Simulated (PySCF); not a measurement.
# C2H8NPSi: core binding energies at several levels of theory

How much do the core binding energies of C2H8NPSi (`C=C[Si@H](N)P`) depend on the level of theory, and what does each level cost?

The runs use PySCF 2.14.0, with density-fitted response routines of our own; the level of theory stands in each step. All values are computed, except where a source is named. Atoms are numbered from 0 throughout.

## 1. The molecule as given

13 atoms, charge 0, multiplicity 1; geometry from: GFN2-xTB. The atoms were then displaced at random by about 0.01 Å, so the start is not that level's minimum.

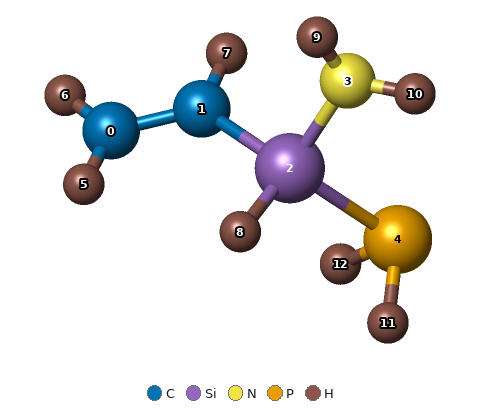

As it starts; carbon blue, silicon purple, nitrogen yellow, phosphorus amber, hydrogen brown, atoms numbered; sticks join atoms by distance.

## 2. Geometry optimisation at PBE0-D3(BJ)/def2-SVP

What the job is given:

```
{"job": {"xc": "PBE0", "basis": "def2-SVP", "d3": "d3bj", "grid": 1, "shake": 0.01, "kind": "geom"}, "charge": 0, "multiplicity": 1}
C      2.055520    -1.064760     0.382670
C      0.927560    -0.425230     0.766940
Si    -0.332870     0.403580    -0.388480
N     -0.616290     1.962220     0.278230
P     -2.314940    -0.636770    -0.279580
H      2.310840    -1.090950    -0.663830
H      2.722220    -1.517830     1.071420
H      0.716720    -0.390410     1.822170
H      0.225190     0.402740    -1.735640
H      0.084290     2.638910     0.372400
H     -1.536650     2.405710     0.086650
H     -2.426050    -0.821090    -1.627070
H     -1.809730    -1.883020    -0.096200
```

Run with:

```bash
$ OMP_NUM_THREADS=1 python probes_run.py task.json out
```

One launch serves the whole session: the jobs run in the order shown.

Output:

```text
step   0  E = -765.91678327  max force = 0.051131
step   1  E = -765.92531223  max force = 0.010096
step   2  E = -765.92522819  max force = 0.010274
step   3  E = -765.92645682  max force = 0.002983
step   4  E = -765.92653862  max force = 0.001070
step   5  E = -765.92658380  max force = 0.000993
step   6  E = -765.92664590  max force = 0.000576
step   7  E = -765.92672136  max force = 0.000807
step   8  E = -765.92680697  max force = 0.000898
step   9  E = -765.92689165  max force = 0.000901
step  10  E = -765.92697684  max force = 0.000620
step  11  E = -765.92710501  max force = 0.001083
step  12  E = -765.92715884  max force = 0.001882
step  13  E = -765.92727982  max force = 0.001684
step  14  E = -765.92740411  max force = 0.001969
step  15  E = -765.92757282  max force = 0.002942
step  16  E = -765.92768284  max force = 0.002678
step  17  E = -765.92776736  max force = 0.002381
step  18  E = -765.92588764  max force = 0.010565
step  19  E = -765.92787637  max force = 0.003735
step  20  E = -765.92800824  max force = 0.001625
step  21  E = -765.92809557  max force = 0.001038
step  22  E = -765.92801275  max force = 0.003334
step  23  E = -765.92820270  max force = 0.000665
step  24  E = -765.92823522  max force = 0.000355
step  25  E = -765.92828305  max force = 0.000670
step  26  E = -765.92830834  max force = 0.000432
step  27  E = -765.92831418  max force = 0.000174
optimisation converged
```

Wall time 2.3 min (1 thread of Arm Neoverse V2, shared host); peak memory 0.52 GiB.

Relaxation path: (the energy doesn't fall at every step)

```
step  energy from step 0 (eV)  largest force component (eV/Å)
   0                   0.0000                          2.6293
   1                  -0.2321                          0.5192
   2                  -0.2298                          0.5283
   3                  -0.2632                          0.1534
   4                  -0.2655                          0.0550
   5                  -0.2667                          0.0511
   6                  -0.2684                          0.0296
   7                  -0.2704                          0.0415
   8                  -0.2728                          0.0462
   9                  -0.2751                          0.0463
  10                  -0.2774                          0.0319
  11                  -0.2809                          0.0557
  12                  -0.2823                          0.0968
  13                  -0.2856                          0.0866
  14                  -0.2890                          0.1013
  15                  -0.2936                          0.1513
  16                  -0.2966                          0.1377
  17                  -0.2989                          0.1224
  18                  -0.2477                          0.5433
  19                  -0.3019                          0.1921
  20                  -0.3054                          0.0836
  21                  -0.3078                          0.0534
  22                  -0.3056                          0.1714
  23                  -0.3107                          0.0342
  24                  -0.3116                          0.0183
  25                  -0.3129                          0.0345
  26                  -0.3136                          0.0222
  27                  -0.3138                          0.0089
```

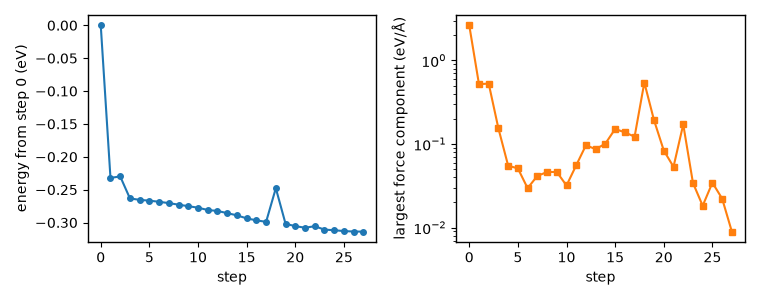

Energy and largest force along the relaxation.

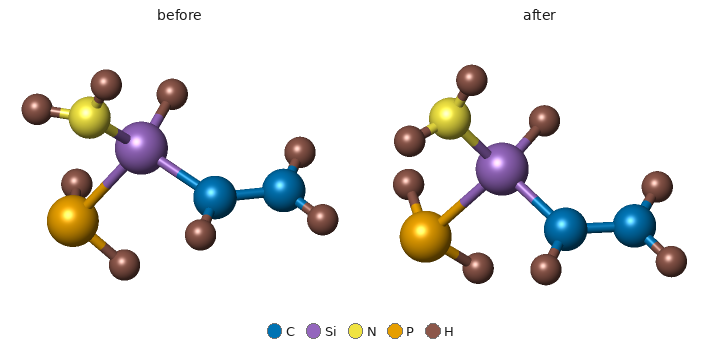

The geometry before (left) and after (right).

Close pairs (by a distance rule), those that changed most:

```
  bond  before (Å)  after (Å)  change (Å)
P4–H12       1.357      1.428      +0.071
P4–H11       1.365      1.428      +0.063
Si2–H8       1.458      1.496      +0.038
 C0–H6       1.060      1.096      +0.036
 N3–H9       0.979      1.014      +0.036
C1–Si2       1.900      1.873      -0.027
N3–H10       1.039      1.014      -0.025
Si2–P4       2.241      2.265      +0.023
```

The end geometry stands in the next job.

```
                         at the end point                value
  point group (found at 0.08 Å tolerance)                   C1
rotational constants (GHz, main isotopes)  3.891, 1.981, 1.444
                        dipole moment (D)                 1.56
```

## 3. X-ray photoelectron lines: SCAN, X2C

What the job is given:

```
{"job": {"kind": "xps"}, "charge": 0, "multiplicity": 1}
C      1.911331    -1.183026     0.615627
C      0.782319    -0.526836     0.909904
Si    -0.236405     0.370419    -0.381139
N     -0.493537     2.067201    -0.146553
P     -2.317727    -0.519317    -0.309495
H      2.302292    -1.219907    -0.408624
H      2.498948    -1.714565     1.373203
H      0.440641    -0.525624     1.954685
H      0.481072     0.190996    -1.681776
H      0.287779     2.709638    -0.221361
H     -1.151965     2.376956     0.559853
H     -2.630457    -0.199801    -1.665382
H     -1.871358    -1.842169    -0.609770
```

With the program's defaults for keys left out, this is: delta-SCF UKS SCAN, pcX-2 on the ionised atom, pcseg-1 elsewhere, spin-free X2C.

Output:

```text
ground state, core basis on atom 0 (C), 149 functions
  cycle   1  E = -767.80232449  |g| = 5.76e-01
  cycle   2  E = -767.71584209  |g| = 8.13e-01
  cycle   3  E = -767.88216688  |g| = 1.04e-01
  cycle   4  E = -767.88488976  |g| = 4.11e-02
  cycle   5  E = -767.88525668  |g| = 1.79e-02
  cycle   6  E = -767.88533250  |g| = 6.97e-03
  cycle   7  E = -767.88534606  |g| = 1.50e-03
  cycle   8  E = -767.88534771  |g| = 4.67e-04
  E(ground) = -767.94649094 Eh
hole in C 1s of atom 0
  cycle   1  E = -756.62887956  |g| = 1.50e+00
  cycle   2  E = -754.60855399  |g| = 2.16e+00
  cycle   3  E = -756.90521109  |g| = 6.61e-01
  cycle   4  E = -757.11846248  |g| = 4.27e-01
  cycle   5  E = -757.19917102  |g| = 1.83e-01
  cycle   6  E = -757.21369317  |g| = 6.90e-02
  cycle   7  E = -757.21640242  |g| = 2.33e-02
  cycle   8  E = -757.21668890  |g| = 8.63e-03
  cycle   9  E = -757.21674433  |g| = 2.76e-03
  cycle  10  E = -757.21675734  |g| = 1.74e-03
  cycle  11  E = -757.21676050  |g| = 8.87e-04
  cycle  12  E = -757.21676172  |g| = 3.31e-04
  E(ion) = -757.27680075 Eh   <S^2> = 0.7932   hole on atom = 1.000   binding energy = 290.337 eV
ground state, core basis on atom 1 (C), 149 functions
  cycle   1  E = -767.88587350  |g| = 6.29e-02
  cycle   2  E = -767.88491585  |g| = 6.68e-02
  cycle   3  E = -767.88571414  |g| = 3.85e-02
  cycle   4  E = -767.88612923  |g| = 4.28e-03
  cycle   5  E = -767.88613537  |g| = 6.93e-04
  cycle   6  E = -767.88613654  |g| = 2.78e-04
  E(ground) = -767.94735134 Eh
hole in C 1s of atom 1
  cycle   1  E = -756.64494507  |g| = 1.51e+00
  cycle   2  E = -754.33100773  |g| = 2.22e+00
  cycle   3  E = -756.87395949  |g| = 7.05e-01
  cycle   4  E = -757.14746772  |g| = 4.09e-01
  cycle   5  E = -757.21331808  |g| = 1.90e-01
  cycle   6  E = -757.23043141  |g| = 4.62e-02
  cycle   7  E = -757.23173759  |g| = 1.71e-02
  cycle   8  E = -757.23194905  |g| = 8.99e-03
  cycle   9  E = -757.23201658  |g| = 4.64e-03
  cycle  10  E = -757.23205906  |g| = 2.92e-03
  cycle  11  E = -757.23208876  |g| = 2.14e-03
  cycle  12  E = -757.23210567  |g| = 1.11e-03
  cycle  13  E = -757.23211069  |g| = 4.45e-04
  E(ion) = -757.29216978 Eh   <S^2> = 0.8146   hole on atom = 1.000   binding energy = 289.942 eV
ground state, core basis on atom 2 (Si), 160 functions
  cycle   1  E = -767.98355422  |g| = 2.88e-01
  cycle   2  E = -767.98310474  |g| = 6.13e-02
  cycle   3  E = -767.98104313  |g| = 9.98e-02
  cycle   4  E = -767.98381482  |g| = 1.78e-02
  cycle   5  E = -767.98388755  |g| = 2.51e-03
  cycle   6  E = -767.98389143  |g| = 3.52e-04
  E(ground) = -768.00355243 Eh
hole in Si 1s of atom 2
  cycle   1  E = -699.05061682  |g| = 4.35e+00
  cycle   2  E = -698.74892961  |g| = 2.32e+00
  cycle   3  E = -699.24744315  |g| = 1.12e+00
  cycle   4  E = -699.97727903  |g| = 4.81e-01
  cycle   5  E = -700.07791236  |g| = 2.69e-01
  cycle   6  E = -700.11812303  |g| = 5.34e-02
  cycle   7  E = -700.11974040  |g| = 1.71e-02
  cycle   8  E = -700.11994200  |g| = 7.43e-03
  cycle   9  E = -700.11997417  |g| = 2.83e-03
  cycle  10  E = -700.11997873  |g| = 1.11e-03
  cycle  11  E = -700.11997932  |g| = 3.51e-04
  E(ion) = -700.14772609 Eh   <S^2> = 0.7523   hole on atom = 1.000   binding energy = 1846.451 eV
hole in Si 2p of atom 2
  cycle   1  E = -763.71347479  |g| = 1.24e+00
  cycle   2  E = -763.26276673  |g| = 1.34e+00
  cycle   3  E = -763.91325649  |g| = 4.54e-01
  cycle   4  E = -764.02917823  |g| = 1.90e-01
  cycle   5  E = -764.04383746  |g| = 9.68e-02
  cycle   6  E = -764.04952040  |g| = 1.58e-02
  cycle   7  E = -764.04967556  |g| = 5.10e-03
  cycle   8  E = -764.04968826  |g| = 2.33e-03
  cycle   9  E = -764.04969200  |g| = 1.07e-03
  cycle  10  E = -764.04969332  |g| = 4.38e-04
  E(ion) = -764.08072351 Eh   <S^2> = 0.7520   hole on atom = 1.003   binding energy = 106.746 eV
  2p3/2 = 106.555 eV   2p1/2 = 107.180 eV
ground state, core basis on atom 3 (N), 149 functions
  cycle   1  E = -767.89893228  |g| = 7.63e-02
  cycle   2  E = -767.89885060  |g| = 3.09e-02
  cycle   3  E = -767.89884883  |g| = 3.22e-02
  cycle   4  E = -767.89909213  |g| = 5.85e-03
  cycle   5  E = -767.89910219  |g| = 1.01e-03
  cycle   6  E = -767.89910362  |g| = 4.80e-04
  E(ground) = -767.95836837 Eh
hole in N 1s of atom 3
  cycle   1  E = -752.32850267  |g| = 1.86e+00
  cycle   2  E = -751.16272104  |g| = 2.24e+00
  cycle   3  E = -752.91446243  |g| = 4.68e-01
  cycle   4  E = -752.98082599  |g| = 2.76e-01
  cycle   5  E = -753.02608485  |g| = 1.20e-01
  cycle   6  E = -753.03304379  |g| = 4.98e-02
  cycle   7  E = -753.03446051  |g| = 8.39e-03
  cycle   8  E = -753.03451280  |g| = 3.23e-03
  cycle   9  E = -753.03452060  |g| = 1.16e-03
  cycle  10  E = -753.03452212  |g| = 5.35e-04
  cycle  11  E = -753.03452154  |g| = 2.52e-04
  E(ion) = -753.09239971 Eh   <S^2> = 0.7648   hole on atom = 1.000   binding energy = 404.524 eV
ground state, core basis on atom 4 (P), 160 functions
  cycle   1  E = -767.99704542  |g| = 3.40e-01
  cycle   2  E = -767.99693911  |g| = 3.65e-02
  cycle   3  E = -767.99658683  |g| = 5.14e-02
  cycle   4  E = -767.99739442  |g| = 5.39e-03
  cycle   5  E = -767.99739593  |g| = 4.50e-03
  cycle   6  E = -767.99740157  |g| = 6.28e-04
  cycle   7  E = -767.99740209  |g| = 1.47e-04
  E(ground) = -768.02839781 Eh
hole in P 1s of atom 4
  cycle   1  E = -687.85028633  |g| = 4.72e+00
  cycle   2  E = -686.18721022  |g| = 2.59e+00
  cycle   3  E = -680.55071104  |g| = 2.50e+00
  cycle   4  E = -688.92394984  |g| = 3.65e-01
  cycle   5  E = -688.91312497  |g| = 4.07e-01
  cycle   6  E = -688.99901805  |g| = 1.01e-01
  cycle   7  E = -689.00341914  |g| = 3.78e-02
  cycle   8  E = -689.00402114  |g| = 1.73e-02
  cycle   9  E = -689.00417863  |g| = 6.04e-03
  cycle  10  E = -689.00419999  |g| = 1.30e-03
  cycle  11  E = -689.00420110  |g| = 3.03e-04
  E(ion) = -689.03584586 Eh   <S^2> = 0.7519   hole on atom = 1.000   binding energy = 2149.497 eV
hole in P 2p of atom 4
  cycle   1  E = -762.58749021  |g| = 1.38e+00
  cycle   2  E = -760.88499040  |g| = 1.71e+00
  cycle   3  E = -762.54128150  |g| = 8.17e-01
  cycle   4  E = -762.96428769  |g| = 1.42e-01
  cycle   5  E = -762.97585974  |g| = 9.95e-02
  cycle   6  E = -762.97979058  |g| = 4.20e-02
  cycle   7  E = -762.98065320  |g| = 1.39e-02
  cycle   8  E = -762.98074672  |g| = 6.40e-03
  cycle   9  E = -762.98076806  |g| = 2.59e-03
  cycle  10  E = -762.98077326  |g| = 7.10e-04
  cycle  11  E = -762.98077410  |g| = 3.43e-04
  E(ion) = -763.02308520 Eh   <S^2> = 0.7537   hole on atom = 1.002   binding energy = 136.201 eV
  2p3/2 = 135.967 eV   2p1/2 = 136.858 eV
```

It took 45 s on 1 thread of Arm Neoverse V2, shared host; peak memory 0.6 GiB.

The holes in one table. −ε is the ground-state orbital energy:

```
       hole  stands for                   environment  ΔSCF (eV; 2p as the shell's mean)  −ε (eV)   ⟨S²⟩
  C1s on C0          C0          terminal =CH2 carbon                             290.34    273.9  0.793
  C1s on C1          C1                     alkene CH                             289.94    273.5  0.815
Si1s on Si2         Si2  silicon bonded to C, N, P, H                            1846.45   1793.6  0.752
Si2p on Si2         Si2  silicon bonded to C, N, P, H                             106.76     96.3  0.752
  N1s on N3          N3    nitrogen bonded to Si, 2 H                             404.52    385.5  0.765
  P1s on P4          P4  phosphorus bonded to Si, 2 H                            2149.50   2092.4  0.752
  P2p on P4          P4  phosphorus bonded to Si, 2 H                             136.26    125.4  0.754
```

With the spin-orbit splitting: Si2 2p3/2 106.56, 2p1/2 107.18 eV; P4 2p3/2 135.97, 2p1/2 136.86 eV. The table gives each 2p level as the mean over the whole 2p shell (two parts 2p3/2, one part 2p1/2), which differs a little from the single hole in the log.

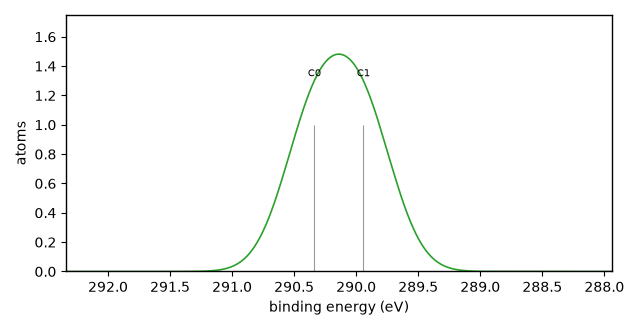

The C1s photoelectron lines, weighted by the number of atoms. Lines are broadened to a width of 0.60 eV (Gaussian).

## 4. Core-electron binding energies: B3LYP, X2C

Settings changed since step 3:

```diff
@@ -1,2 +1,2 @@
-{"job": {"kind": "xps"}, "charge": 0, "multiplicity": 1}
+{"job": {"kind": "xps", "xc": "B3LYP"}, "charge": 0, "multiplicity": 1}
 C      1.911331    -1.183026     0.615627
```

Level: delta-SCF UKS B3LYP, pcX-2 on the ionised atom, pcseg-1 elsewhere, spin-free X2C.

Output:

```text
ground state, core basis on atom 0 (C), 149 functions
  cycle   1  E = -767.93798077  |g| = 4.88e-01
  cycle   2  E = -767.89539014  |g| = 6.51e-01
  cycle   3  E = -767.99463630  |g| = 6.94e-02
  cycle   4  E = -767.99569689  |g| = 2.79e-02
  cycle   5  E = -767.99589192  |g| = 5.98e-03
  cycle   6  E = -767.99589858  |g| = 2.72e-03
  cycle   7  E = -767.99590038  |g| = 6.99e-04
  cycle   8  E = -767.99590137  |g| = 1.45e-04
  E(ground) = -767.99560876 Eh
hole in C 1s of atom 0
  cycle   1  E = -756.74315542  |g| = 1.51e+00
  cycle   2  E = -754.98010021  |g| = 2.08e+00
  cycle   3  E = -757.05931058  |g| = 6.07e-01
  cycle   4  E = -757.26877803  |g| = 3.21e-01
  cycle   5  E = -757.31150955  |g| = 1.37e-01
  cycle   6  E = -757.31987876  |g| = 3.75e-02
  cycle   7  E = -757.32059970  |g| = 1.23e-02
  cycle   8  E = -757.32068157  |g| = 4.36e-03
  cycle   9  E = -757.32069934  |g| = 1.71e-03
  cycle  10  E = -757.32070515  |g| = 7.72e-04
  cycle  11  E = -757.32070679  |g| = 4.55e-04
  E(ion) = -757.32041138 Eh   <S^2> = 0.7720   hole on atom = 1.000   binding energy = 290.487 eV
ground state, core basis on atom 1 (C), 149 functions
  cycle   1  E = -767.99630028  |g| = 4.27e-02
  cycle   2  E = -767.99617208  |g| = 2.72e-02
  cycle   3  E = -767.99619891  |g| = 2.52e-02
  cycle   4  E = -767.99636304  |g| = 2.56e-03
  cycle   5  E = -767.99636452  |g| = 2.00e-04
  E(ground) = -767.99606824 Eh
hole in C 1s of atom 1
  cycle   1  E = -756.76017307  |g| = 1.52e+00
  cycle   2  E = -754.61629945  |g| = 2.17e+00
  cycle   3  E = -757.04137302  |g| = 6.45e-01
  cycle   4  E = -757.28587210  |g| = 3.31e-01
  cycle   5  E = -757.32844434  |g| = 1.38e-01
  cycle   6  E = -757.33734879  |g| = 2.84e-02
  cycle   7  E = -757.33782770  |g| = 9.78e-03
  cycle   8  E = -757.33790027  |g| = 4.54e-03
  cycle   9  E = -757.33792413  |g| = 2.21e-03
  cycle  10  E = -757.33793926  |g| = 1.05e-03
  cycle  11  E = -757.33794324  |g| = 5.43e-04
  cycle  12  E = -757.33794464  |g| = 1.06e-04
  E(ion) = -757.33764537 Eh   <S^2> = 0.7762   hole on atom = 1.000   binding energy = 290.030 eV
ground state, core basis on atom 2 (Si), 160 functions
  cycle   1  E = -768.06604439  |g| = 1.66e-01
  cycle   2  E = -768.06612667  |g| = 4.16e-02
  cycle   3  E = -768.06620528  |g| = 2.54e-02
  cycle   4  E = -768.06633307  |g| = 4.88e-03
  cycle   5  E = -768.06634224  |g| = 1.15e-03
  cycle   6  E = -768.06634060  |g| = 1.21e-04
  E(ground) = -768.06644995 Eh
hole in Si 1s of atom 2
  cycle   1  E = -699.17148824  |g| = 4.39e+00
  cycle   2  E = -699.17908919  |g| = 2.18e+00
  cycle   3  E = -699.74340408  |g| = 9.03e-01
  cycle   4  E = -700.17274408  |g| = 3.84e-01
  cycle   5  E = -700.24350054  |g| = 1.77e-01
  cycle   6  E = -700.25963174  |g| = 2.60e-02
  cycle   7  E = -700.26001993  |g| = 6.24e-03
  cycle   8  E = -700.26004561  |g| = 1.77e-03
  cycle   9  E = -700.26004625  |g| = 7.00e-04
  cycle  10  E = -700.26004665  |g| = 1.91e-04
  E(ion) = -700.26014018 Eh   <S^2> = 0.7518   hole on atom = 1.000   binding energy = 1845.104 eV
hole in Si 2p of atom 2
  cycle   1  E = -763.80211272  |g| = 1.24e+00
  cycle   2  E = -763.56835131  |g| = 1.20e+00
  cycle   3  E = -764.07474546  |g| = 3.30e-01
  cycle   4  E = -764.13351678  |g| = 1.35e-01
  cycle   5  E = -764.14110192  |g| = 6.25e-02
  cycle   6  E = -764.14326704  |g| = 7.32e-03
  cycle   7  E = -764.14329952  |g| = 1.53e-03
  cycle   8  E = -764.14330058  |g| = 7.17e-04
  cycle   9  E = -764.14330090  |g| = 3.19e-04
  E(ion) = -764.14341382 Eh   <S^2> = 0.7530   hole on atom = 1.002   binding energy = 106.751 eV
  2p3/2 = 106.522 eV   2p1/2 = 107.141 eV
ground state, core basis on atom 3 (N), 149 functions
  cycle   1  E = -768.00821054  |g| = 5.44e-02
  cycle   2  E = -768.00816427  |g| = 2.39e-02
  cycle   3  E = -768.00818109  |g| = 2.32e-02
  cycle   4  E = -768.00830595  |g| = 3.18e-03
  cycle   5  E = -768.00830625  |g| = 4.71e-04
  E(ground) = -768.00809399 Eh
hole in N 1s of atom 3
  cycle   1  E = -752.44842277  |g| = 1.87e+00
  cycle   2  E = -751.92989809  |g| = 2.00e+00
  cycle   3  E = -753.10617616  |g| = 3.12e-01
  cycle   4  E = -753.13437235  |g| = 1.36e-01
  cycle   5  E = -753.14442836  |g| = 4.64e-02
  cycle   6  E = -753.14542366  |g| = 1.69e-02
  cycle   7  E = -753.14558190  |g| = 2.48e-03
  cycle   8  E = -753.14558549  |g| = 1.03e-03
  cycle   9  E = -753.14558713  |g| = 4.22e-04
  E(ion) = -753.14517940 Eh   <S^2> = 0.7584   hole on atom = 1.000   binding energy = 404.441 eV
ground state, core basis on atom 4 (P), 160 functions
  cycle   1  E = -768.08881984  |g| = 1.92e-01
  cycle   2  E = -768.08891821  |g| = 3.28e-02
  cycle   3  E = -768.08892739  |g| = 2.12e-02
  cycle   4  E = -768.08899316  |g| = 8.22e-03
  cycle   5  E = -768.08900810  |g| = 1.07e-03
  cycle   6  E = -768.08900797  |g| = 3.02e-04
  E(ground) = -768.08864005 Eh
hole in P 1s of atom 4
  cycle   1  E = -688.01384961  |g| = 4.76e+00
  cycle   2  E = -686.79621164  |g| = 2.46e+00
  cycle   3  E = -684.90238249  |g| = 2.03e+00
  cycle   4  E = -689.05243789  |g| = 4.03e-01
  cycle   5  E = -689.07976356  |g| = 3.91e-01
  cycle   6  E = -689.15715750  |g| = 7.84e-02
  cycle   7  E = -689.15981580  |g| = 3.12e-02
  cycle   8  E = -689.16024125  |g| = 1.38e-02
  cycle   9  E = -689.16033593  |g| = 4.29e-03
  cycle  10  E = -689.16034521  |g| = 8.88e-04
  cycle  11  E = -689.16034502  |g| = 1.88e-04
  E(ion) = -689.16004561 Eh   <S^2> = 0.7518   hole on atom = 1.000   binding energy = 2147.756 eV
hole in P 2p of atom 4
  cycle   1  E = -762.70512495  |g| = 1.37e+00
  cycle   2  E = -762.45928595  |g| = 1.25e+00
  cycle   3  E = -763.02538919  |g| = 3.24e-01
  cycle   4  E = -763.08227641  |g| = 1.27e-01
  cycle   5  E = -763.08805845  |g| = 5.93e-02
  cycle   6  E = -763.08974457  |g| = 1.64e-02
  cycle   7  E = -763.08988704  |g| = 4.17e-03
  cycle   8  E = -763.08989619  |g| = 1.91e-03
  cycle   9  E = -763.08989856  |g| = 4.79e-04
  E(ion) = -763.08961192 Eh   <S^2> = 0.7523   hole on atom = 1.002   binding energy = 136.030 eV
  2p3/2 = 135.794 eV   2p1/2 = 136.679 eV
```

Wall time 53 s (1 thread of Arm Neoverse V2, shared host); peak memory 0.62 GiB.

Binding energies by hole, beside the orbital energy of the ground state; the difference holds orbital relaxation and, for a density functional, its self-interaction error:

```
       hole  stands for                   environment  ΔSCF (eV; 2p as the shell's mean)  −ε (eV)   ⟨S²⟩
  C1s on C0          C0          terminal =CH2 carbon                             290.49    277.3  0.772
  C1s on C1          C1                     alkene CH                             290.03    276.8  0.776
Si1s on Si2         Si2  silicon bonded to C, N, P, H                            1845.10   1803.1  0.752
Si2p on Si2         Si2  silicon bonded to C, N, P, H                             106.73     98.9  0.753
  N1s on N3          N3    nitrogen bonded to Si, 2 H                             404.44    389.3  0.758
  P1s on P4          P4  phosphorus bonded to Si, 2 H                            2147.76   2101.8  0.752
  P2p on P4          P4  phosphorus bonded to Si, 2 H                             136.09    127.6  0.752
```

With the spin-orbit splitting: Si2 2p3/2 106.52, 2p1/2 107.14 eV; P4 2p3/2 135.79, 2p1/2 136.68 eV. The table gives each 2p level as the mean over the whole 2p shell (two parts 2p3/2, one part 2p1/2), which differs a little from the single hole in the log.

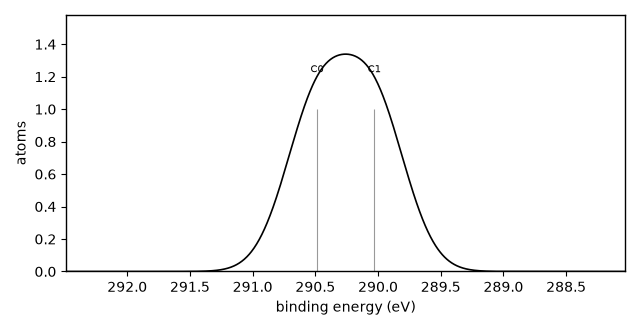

The C1s photoelectron lines, weighted by the number of atoms. Lines are broadened to a width of 0.60 eV (Gaussian).

[end of part 1 of 4]
